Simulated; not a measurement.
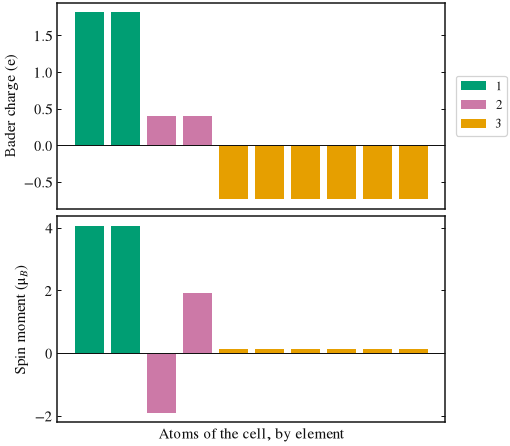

Bader charges of the atoms (positive: electrons lost), with their spin moments below.

Calculation on MnPF₃, space group Pm-3m (No. 221), 10 atoms in the cell, a structure borrowed from another compound.

Computed with an electronic-structure code: DFT with PBE, PAW plane waves, Ueff = 2.08 eV on Mn d; intersite V = 0.71 eV between Mn d and F p, spin-polarised, 6×6×6 k mesh, 420 eV cutoff, Gaussian smearing of 0.12 eV.

Q: Which number is which element?

A: 1 is Mn; 2 is P; 3 is F. The Bader charges are Mn +1.82 e, P +0.40 e and F −0.74 e.

The structure was built from a prototype or by substitution, so it need not be a known phase. The cell is at 42 GPa in this functional.

Timing: the run behind this (10 atoms in its input) needed 91 s of wall time on 2 threads (processor not recorded). The program was a development build.
